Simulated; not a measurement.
# Band gap of AlGa5Sb6 (zincblende [001] superlattice) from density functionals to GW

What gap does each level of theory give for AlGa5Sb6 (zincblende [001] superlattice), and in what time?

Method: density functionals, hybrids and G0W0, plane waves, PAW.

## Step 1: Starting point

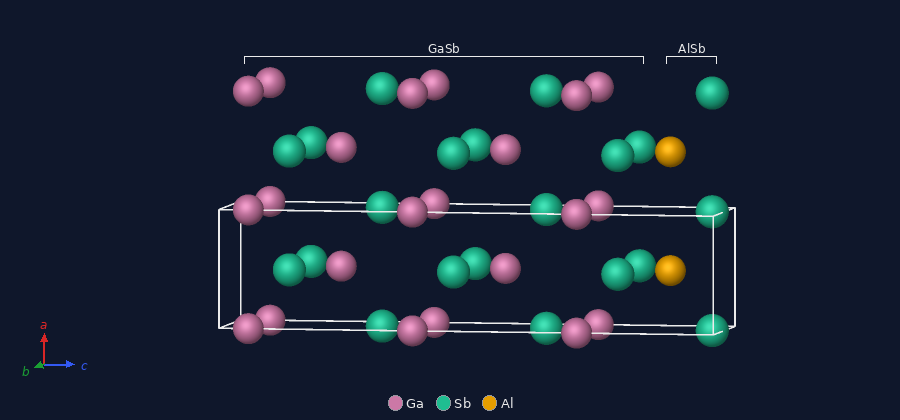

Start, viewed from the side, with the c axis across the page; gallium pink, antimony teal, aluminium orange. 2×1×1 cells are drawn. Some periodic images of atoms are drawn too.

The cell holds 12 atoms: 5 Ga, 6 Sb and 1 Al. Its edges and angles: a = 4.291 Å, b = 4.291 Å, c = 18.115 Å, α = 90.0°, β = 90.0°, γ = 90.0°. It derives from GaSb. Regions: GaSb, 10 atoms (5 Ga and 5 Sb); AlSb, 2 atoms (1 Al and 1 Sb). The structure's axis is c.

The structure was relaxed with LDA. The runs that relaxed it are not among those shown. Spin-orbit coupling is left out unless a step names it.

The logs state that the PAW files were generated under PBE.

## Step 2: LDA on the 6×6×2 mesh

Levels along a band path and on the mesh show where this functional puts the band edges.

This step: DFT, LDA, plane waves, PAW; PAW set soft_1.

Input file input.yaml:

```yaml
crystal:
  lattice:
    - [4.290833383, 0.0, 0.0]
    - [0.0, 4.2910209117, 0.0]
    - [0.0, 0.0, 18.1153726145]
  atoms:
    - { symbol: Ga, position: [0.0, 0.0, 0.0427845421] }
    - { symbol: Sb, position: [0.5, 0.0, 0.1257917858] }
    - { symbol: Ga, position: [0.5, 0.5, 0.2087983461] }
    - { symbol: Sb, position: [0.0, 0.5, 0.2918598462] }
    - { symbol: Ga, position: [0.0, 0.0, 0.3749094363] }
    - { symbol: Sb, position: [0.5, 0.0, 0.4579637577] }
    - { symbol: Ga, position: [0.5, 0.5, 0.5410207173] }
    - { symbol: Sb, position: [0.0, 0.5, 0.6240313952] }
    - { symbol: Ga, position: [0.0, 0.0, 0.7070315066] }
    - { symbol: Sb, position: [0.5, 0.0, 0.7903505144] }
    - { symbol: Al, position: [0.5, 0.5, 0.8749023139] }
    - { symbol: Sb, position: [0.0, 0.5, 0.9594659207] }
kpoints:
  mp_grid: { grid: [6, 6, 2] }
  band_path:
    path:
      - [[0.0, 0.0, 0.0], [0.5, 0.0, 0.0], [0.5, 0.5, 0.0], [0.0, 0.5, 0.0], [0.0, 0.0, 0.0], [0.0, 0.0, 0.5], [0.5, 0.0, 0.5], [0.5, 0.5, 0.5], [0.0, 0.5, 0.5], [0.0, 0.0, 0.5]]
      - [[0.5, 0.0, 0.0], [0.5, 0.0, 0.5]]
      - [[0.0, 0.5, 0.0], [0.0, 0.5, 0.5]]
      - [[0.5, 0.5, 0.0], [0.5, 0.5, 0.5]]
    npoints: 10
hamiltonian:
  xc: lda
  pseudopotentials: { kind: paw, paw: { folder: soft_1 }, xc_functional: pbe }
scf:
  occupations: { method: fermi_dirac, width: 0.02 }
  n_extra_bands: 8
output:
  eigenvalues: true
  write_density: true
  write_potential: true
  elf: true
  volumetric_format: npy
```

Launch:

```sh
dft run input.yaml --threads 3 --pin off --max-ram 92160MiB --backend cuda --events-out ev --progress --plain --runs-dir out --devices 1 --max-vram 13GiB
```

Numbers of over 12 decimals in the logs are rounded to 6 here.

Output:

```text
Warning: 4 symmetry operations that the atoms keep within the bar at which the run's group was sought (crystal.symmetry.tolerance 1.0e-5, or twice it) were not taken beside the 4 unitary ones that the detection took (of a slab, those that keep its plane). If the more symmetric cell is meant, write the vectors of crystal.lattice to more decimals, or, with the positions in fractional coordinates, give it by lengths and [...]
scf.n_extra_bands = 8 over 79 filled bands (N_el = 158.0): the run solves 87 bands
GPUs: using 1 of 1 available (devices: 1).
Engine: dft, x86_64-unknown-linux-gnu
Pseudopotentials: kind: paw
Pseudopotential: Ga, paw, valence charge 13, recommended cutoff 420 eV (normal), soft_1/Ga.paw
Pseudopotential: Sb, paw, valence charge 15, recommended cutoff 420 eV (normal), soft_1/Sb.paw
Pseudopotential: Al, paw, valence charge 3, recommended cutoff 420 eV (normal), soft_1/Al.paw
Functional definition: SPW92
  exchange = slater_x
  correlation = pw_c
device memory: the entry about to start is reckoned to put 6.5 GiB on a device that reports 34.3 GiB free (of which the cap on the GPU budget leaves the run 13.0 GiB)
GPU FFT provider: cuFFT
GPU libraries: cuBLAS 13.8.2, cuFFT 12.4.0, cuSOLVER 12.3.4
Crystal: 12 atoms, lattice volume = 333.541 Å³
Basis set: ecut = 420 eV, 6493 PW (Γ)
Bands: 87, of which v1, the nominal top of the filled ones, is band 79 counted from 1 (78 counted from 0)
Symmetry: 4 space group operations
Space group: Pmm2 (ITA 25), of the structure as read, at distance tolerance 6.9e-5 Å
k-points: 32 of 72
Non-local potential: Ga, projectors of the file, l = 0: 2, l = 1: 2, l = 2: 3, l = 3: 1
Non-local potential: Sb, projectors of the file, l = 0: 2, l = 1: 2, l = 2: 2, l = 3: 1
Non-local potential: Al, projectors of the file, l = 0: 2, l = 1: 2, l = 2: 1
PAW form: soft (Blöchl's): semilocal exchange-correlation on the pseudo side does not see the compensation charge
PAW frozen core: Ga, regenerated for the run's functional, and the local potential with it (the file was generated under x = pbe(κ = 0.804, μ = 0.219515), c = pbe(β = 0.066725))
PAW frozen core: Sb, regenerated for the run's functional, and the local potential with it (the file was generated under x = pbe(κ = 0.804, μ = 0.219515), c = pbe(β = 0.066725))
PAW frozen core: Al, regenerated for the run's functional, and the local potential with it (the file was generated under x = pbe(κ = 0.804, μ = 0.219515), c = pbe(β = 0.066725))
PAW one-centre angular grid: Ga, 590 points (default); XC on 64 Gauss nodes
PAW one-centre angular grid: Sb, 590 points (default); XC on 64 Gauss nodes
PAW one-centre angular grid: Al, 110 points (default); XC on 64 Gauss nodes
Initial density: superposition of atomic densities (chi_scale 0.1, normalization cell, long waves kept (reshape's long-wave potential 0.02 eV rms))
Initial wavefunctions: pseudopotential atomic-orbital guess
GPU buffer pool allocated for 112500 grid points (all kernels)
GPU transforms: local potential and band sums: pruned to the plane-wave sphere, on 30×30×125
Functional: x = slater, c = lda
SCF iter   1: F=—  HF=-57065.390212 eV  |F-HF|=—  |Δ(HF+E_count)|=         —  Δρ=3.18e-2  dr2=2.79e0  ethr=3.10e-3  ⟨swp⟩=6.2  Hψ=10475  notcnv=0
preconditioner: auto → Resta (q_TF=auto, 2.409 Å⁻¹)  ε∞=3.6  [insulator: Δε(μ)=0.215 eV  Ē_g=12.509 eV  σ=0.020 eV  W_gap=0.99  n_scr=84 (ndim 8)  ℏωp=20.1 eV  f_vac=0.001  D(μ)=0.02/eV (n_scr^D=0)  ε∞_Penn≈3.6]
SCF iter   2: F=—  HF=-57064.856807 eV  |F-HF|=—  |Δ(HF+E_count)|=   5.33e-1  Δρ=1.81e-2  dr2=9.76e-1  ethr=1.76e-3  ⟨swp⟩=2.0  Hψ=3566  notcnv=0  defer=81
SCF iter   3: F=—  HF=-57064.587593 eV  |F-HF|=—  |Δ(HF+E_count)|=   2.69e-1  Δρ=1.84e-3  dr2=1.86e-2  ethr=6.17e-4  ⟨swp⟩=2.3  Hψ=3666  notcnv=0  defer=81
SCF iter   4: F=—  HF=-57064.588151 eV  |F-HF|=—  |Δ(HF+E_count)|=   5.59e-4  Δρ=1.50e-3  dr2=5.38e-3  ethr=1.18e-5  ⟨swp⟩=2.9  Hψ=5950  notcnv=0  defer=81
SCF iter   5: F=—  HF=-57064.587650 eV  |F-HF|=—  |Δ(HF+E_count)|=   5.01e-4  Δρ=4.20e-4  dr2=9.25e-4  ethr=3.40e-6  ⟨swp⟩=2.0  Hψ=4440  notcnv=0  defer=81
SCF iter   6: F=—  HF=-57064.586268 eV  |F-HF|=—  |Δ(HF+E_count)|=   1.38e-3  Δρ=1.22e-4  dr2=6.58e-5  ethr=5.85e-7  ⟨swp⟩=2.0  Hψ=4271  notcnv=0  defer=81
SCF iter   7: F=—  HF=-57064.587070 eV  |F-HF|=—  |Δ(HF+E_count)|=   8.03e-4  Δρ=3.76e-5  dr2=1.21e-5  ethr=4.16e-8  ⟨swp⟩=2.0  Hψ=4342  notcnv=0  defer=81
SCF iter   8: F=—  HF=-57064.587072 eV  |F-HF|=—  |Δ(HF+E_count)|=   1.61e-6  Δρ=1.50e-5  dr2=6.75e-6  ethr=7.64e-9  ⟨swp⟩=2.0  Hψ=4280  notcnv=0  defer=81
SCF iter   9: F=—  HF=-57064.587072 eV  |F-HF|=—  |Δ(HF+E_count)|=   2.55e-7  Δρ=8.73e-6  dr2=8.42e-7  ethr=4.27e-9  ⟨swp⟩=2.0  Hψ=2944  notcnv=0  defer=81
SCF iter  10: F=-57064.587071 eV  HF=-57064.587072 eV  |F-HF|=5.96e-8  |Δ(HF+E_count)|=   1.50e-7  Δρ=2.42e-6  dr2=8.57e-8  ethr=6.33e-11  ⟨swp⟩=8.4  Hψ=9870  notcnv=0
SCF 1 converged in 10 iterations: F = -57064.587071 eV  dr2 = 8.57e-8
[...]
device memory: the entry about to start is reckoned to put 5.5 GiB on a device that reports 34.1 GiB free (of which the cap on the GPU budget leaves the run 13.0 GiB)
NSCF: frozen V_eff on 124 k-points
SCF converged after 10 iterations
Free energy (F): -57064.587071 eV
Harris-Foulkes:  -57064.587072 eV  (|F-HF|=5.96e-8)
Internal energy: -57064.587047 eV  (E = F + TS)
E sigma→0 (E₀):  -57064.587059 eV
Entropy (-TS):   -0.000024 eV (-0.002 meV/atom)
Fermi energy:    7.802300 eV
--- Per-component energies (eV) ---
  E_band       = -1499.392061
  E_kinetic    = 1576.799168
  E_local      = -20024.128320  (includes V_loc(G=0)·N_el)
  E_nonlocal   = 1922.487970
  E_hartree    = 10054.794693
  E_xc         = -942.490139
  E_vxc        = -857.626180  (∫ρ·V_xc dr)
  E_paw        = -36402.564097  (= ΣΔE_a)
  E_vpaw       = -4226.525352  (= ΣTr[D̂ρ^β])
  E_aug_tail   = -0.000384  (compensation charges beyond the density's cutoff)
  E_ewald      = -13261.536926
  E_core_change = 12.050989  (= ΣΔE_core)
  E_smearing   = -0.000024  (= −TS)
  E_closure    = -0.000000  (closes the sum)
  Σ components = -57064.587071   (vs F -57064.587071, Δ=0.00e0)
--- Band table (eV; the first three rows and the last of 32) ---
  k-point 0: bands = [... 75 lower, 6.6545, 7.6574, 7.6579, 7.6724, 7.9188, 8.4982, 8.5032, 8.6863, ... 4 higher]
  k-point 1: bands = [... 75 lower, 7.2483, 7.2488, 7.3477, 7.3481, 8.4015, 8.4861, 8.7844, 8.8920, ... 4 higher]
  k-point 2: bands = [... 75 lower, 6.7092, 6.7407, 6.9567, 7.5327, 8.7789, 9.0540, 9.1032, 9.1693, ... 4 higher]
  k-point 31: bands = [... 75 lower, 4.8695, 4.8695, 4.8970, 4.8971, 8.9134, 9.0715, 9.0834, 9.1738, ... 4 higher]
```

It took 29 s on 1 × NVIDIA H100 80GB HBM3 (shared by 6 runs) with 3 threads of AMD EPYC 7R13 (Zen 3), shared host; peak memory 1.3 GiB.

The column dr2 measures how far the density is from self-consistency, as an energy; F and HF (Harris–Foulkes) agree once it is small.

This step gave:

```
filled bands         : 79
gap                  : 0.2464 eV
valence top at       : Γ
conduction bottom at : Γ
least direct gap     : 0.2464 eV
```

Over mesh and path the gap is 0.246 eV, direct, at k = Γ. The program's warnings for this run: near symmetry operations not taken.

## Step 3: LDA+SOC on the 6×6×2 mesh

This run has two-component orbitals with spin-orbit coupling.

This step: DFT, LDA with spin-orbit coupling, plane waves, PAW; PAW set soft_1.

Changes to input.yaml since step 2:

```diff
@@ -22,18 +22,21 @@
     path:
-      - [[0.0, 0.0, 0.0], [0.5, 0.0, 0.0], [0.5, 0.5, 0.0], [0.0, 0.5, 0.0], [0.0, 0.0, 0.0], [0.0, 0.0, 0.5], [0.5, 0.0, 0.5], [0.5, 0.5, 0.5], [0.0, 0.5, 0.5], [0.0, 0.0, 0.5]]
-      - [[0.5, 0.0, 0.0], [0.5, 0.0, 0.5]]
-      - [[0.0, 0.5, 0.0], [0.0, 0.5, 0.5]]
-      - [[0.5, 0.5, 0.0], [0.5, 0.5, 0.5]]
-    npoints: 10
+      - [0.0, 0.0, 0.0]
+      - [0.5, 0.0, 0.0]
+      - [0.5, 0.5, 0.0]
+      - [0.0, 0.5, 0.0]
+      - [0.0, 0.0, 0.5]
+      - [0.5, 0.0, 0.5]
+      - [0.5, 0.5, 0.5]
+      - [0.0, 0.5, 0.5]
+    npoints: 1
 hamiltonian:
   xc: lda
-  pseudopotentials: { kind: paw, paw: { folder: soft_1 }, xc_functional: pbe }
+  pseudopotentials: { kind: paw_fr, paw: { folder: soft_1 }, xc_functional: pbe }
 scf:
   occupations: { method: fermi_dirac, width: 0.02 }
-  n_extra_bands: 8
+  n_extra_bands: 16
+magnetization:
+  noncollinear: true
+  spin_orbit: true
 output:
   eigenvalues: true
-  write_density: true
-  write_potential: true
-  elf: true
-  volumetric_format: npy
```

Output:

```text
[...]
GPUs: using 1 of 1 available (devices: 1).
[...]
non-collinear run that drives no moment, with spin-orbit: no starting moment large enough to seed its density (crystal.atoms[].spin), no starting occupations that ask for one, no magnetisation constraint and no magnetic field, so the semilocal B_xc is pinned to zero
[...]
GPU FFT provider: cuFFT
GPU libraries: cuBLAS 13.8.2, cuFFT 12.4.0, cuSOLVER 12.3.4
Crystal: 12 atoms, lattice volume = 333.541 Å³
Basis set: ecut = 420 eV, 6493 PW (Γ)
Bands: 174, of which v1, the nominal top of the filled ones, is band 158 counted from 1 (157 counted from 0)
Symmetry: 4 space group operations + 4 with time reversal
[...]
k-points: 32 of 72
Projection manifold: j_resolved (fully-relativistic pseudo-atomic orbitals)
[...]
GPU buffer pool allocated for 112500 grid points (all kernels)
[...]
site 7: m = (+0.0000, +0.0000, +0.0000) μB, |m| = 0.0000 μB  (R = 1.08 Å)
  site 8: m = (+0.0000, +0.0000, +0.0000) μB, |m| = 0.0000 μB  (R = 1.08 Å)
  site 9: m = (+0.0000, +0.0000, +0.0000) μB, |m| = 0.0000 μB  (R = 1.08 Å)
  site 10: m = (+0.0000, +0.0000, +0.0000) μB, |m| = 0.0000 μB  (R = 1.09 Å)
  site 11: m = (+0.0000, +0.0000, +0.0000) μB, |m| = 0.0000 μB  (R = 1.08 Å)
Free energy (F): -57078.832390 eV
[...]
Internal energy: -57078.831412 eV  (E = F + TS)
E sigma→0 (E₀):  -57078.831901 eV
Entropy (-TS):   -0.000978 eV (-0.082 meV/atom)
Fermi energy:    7.920867 eV
[...]
--- Band table (eV; the first three rows and the last of 32) ---
  k-point 0: bands = [... 154 lower, 7.8911, 7.8911, 7.8988, 7.8988, 7.9266, 7.9266, 8.4992, 8.4992, ... 12 higher]
  k-point 1: bands = [... 154 lower, 7.4426, 7.4426, 7.5478, 7.5478, 8.4023, 8.4023, 8.4888, 8.4888, ... 12 higher]
  k-point 2: bands = [... 154 lower, 6.8985, 7.0093, 7.5504, 7.6092, 8.7669, 8.7857, 9.0242, 9.0246, ... 12 higher]
  k-point 31: bands = [... 154 lower, 4.9739, 4.9739, 4.9949, 4.9949, 8.8859, 8.8859, 9.0470, 9.0470, ... 12 higher]
[key lines of the parts left out:]
SCF converged after 13 iterations
Magnetization: |M| = 0.0000 μB,  M = (+0.0000, +0.0000, +0.0000) μB
```

Wall time 21 s (1 × NVIDIA H100 80GB HBM3 (shared by 6 runs) with 3 threads); peak memory 1.3 GiB.

This step gave:

```yaml
gap: 0.02780 eV
valence_top_at: Γ
conduction_bottom_at: Γ
least_direct_gap: 0.02780 eV
```

Over mesh and listed points the gap is 0.028 eV, direct, at k = Γ. A gap this narrow can be one between bands that have crossed; their order was not checked. It is no wider than five times the smearing of 0.02 eV. LDA+SOC against LDA: 0.028 − 0.246 = −0.218 eV, with the same mesh, set of files (read in its fully relativistic form for the spin-orbit run) and cutoff, and both edges at the same k points. The spin-orbit run sees mesh and listed points alone, so its gap is an upper bound: the coupling can move an edge off these points, the more so as this crystal has no centre of inversion, and the change over the zone, its sign included where it is small, is not known. The order of the bands was not checked, so with a gap cut this far they may have crossed. The program's warnings for this run: near symmetry operations not taken.

## Step 4: HSE06 on the 4×4×2 mesh

HSE06 mixes in a quarter of exact exchange at short range.

This step: DFT, HSE06, plane waves, PAW; PAW set soft_1.

Changes to input.yaml since step 3:

```diff
@@ -19,3 +19,3 @@
 kpoints:
-  mp_grid: { grid: [6, 6, 2] }
+  mp_grid: { grid: [4, 4, 2] }
   band_path:
@@ -32,10 +32,7 @@
 hamiltonian:
-  xc: lda
-  pseudopotentials: { kind: paw_fr, paw: { folder: soft_1 }, xc_functional: pbe }
+  xc: hse06
+  pseudopotentials: { kind: paw, paw: { folder: soft_1 } }
 scf:
-  occupations: { method: fermi_dirac, width: 0.02 }
-  n_extra_bands: 16
-magnetization:
-  noncollinear: true
-  spin_orbit: true
+  occupations: { method: fixed }
+  n_extra_bands: 8
 output:
```

Output:

```text
[...]
GPUs: using 1 of 1 available (devices: 1).
[...]
davidson cushion auto → on  (no smearing: the cushion is to keep the highest requested band from converging to the state above it; pin scf.eigensolver.cushion to override)
[...]
GPU FFT provider: cuFFT
GPU libraries: cuBLAS 13.8.2, cuFFT 12.4.0, cuSOLVER 12.3.4
Crystal: 12 atoms, lattice volume = 333.541 Å³
Basis set: ecut = 420 eV, 6493 PW (Γ)
[...]
E sigma→0 (E₀):  -58390.608567 eV
Fermi energy:    7.668879 eV
[...]
--- Band table (eV; the first three rows and the last of 18) ---
  k-point 0: bands = [... 75 lower, 6.5474, 7.6197, 7.6201, 7.6689, 8.8685, 9.0738, 9.0896, 9.3065, ... 4 higher]
  k-point 1: bands = [... 75 lower, 7.1897, 7.1902, 7.2981, 7.2986, 8.9755, 9.0561, 9.4017, 9.5061, ... 4 higher]
  k-point 2: bands = [... 75 lower, 6.6221, 6.7573, 6.7870, 7.2967, 9.3196, 9.4868, 9.6502, 9.9597, ... 4 higher]
  k-point 17: bands = [... 75 lower, 4.6121, 4.6121, 4.6342, 4.6343, 9.5129, 9.6742, 9.6853, 9.7542, ... 4 higher]
[key lines of the parts left out:]
Free energy (F): -58390.608567 eV
```

Wall time 1.9 min (1 × NVIDIA H100 80GB HBM3 (shared by 6 runs) with 3 threads); peak memory 2.1 GiB; 2.8 min of CPU time.

Numbers from this step:

```
gap                     : 1.101 eV
valence top at          : Γ
conduction bottom at    : U
least direct gap        : 1.200 eV
exact-exchange fraction : 0.25
```

Over mesh and listed points the gap is 1.101 eV, from k = Γ to k = (0.500, 0.000, 0.500). The least direct gap found is 1.200 eV, at k = Γ. HSE06 against LDA: 1.101 − 0.246 = +0.855 eV. The runs also differ in mesh (6×6×2 and 4×4×2) and occupations, and the conduction bottom lies at another k point, so how much of this comes from the functional alone is not known. The program's warnings for this run: near symmetry operations not taken.

(Part 1 of 2 ends here.)

[Paths, hosts, dates, memory and timing lines, banners, echoed tables and standing remarks are left out of the program output.]

[Logs are printed without paths, hosts, clocks, repeated set-up lines and the standing remarks that a program may print on its own settings, such as how far it seeks lower states.]

[Runs of the session that timed out or met a known fault of the program may be left out.]

[Cells called generated may have been cut or substituted from an entry of the Crystallography Open Database or the Materials Project.]

[Hosts, paths, dates, database ids (printed as entryN), source tags and the programs' standing remarks are cut or masked in the printed files.]

[Where an RPA ε∞ is given, it is that of the G0W0 mesh and is not shown converged in it. Names of k-points follow the symmetry that the program found, which can be lower than the space group named. Band edges on a path are those of the sampled points; other points can move an edge, and change direct to indirect where valleys lie close.]

[Hybrid gaps are those of their k-mesh and are not shown converged in it.]
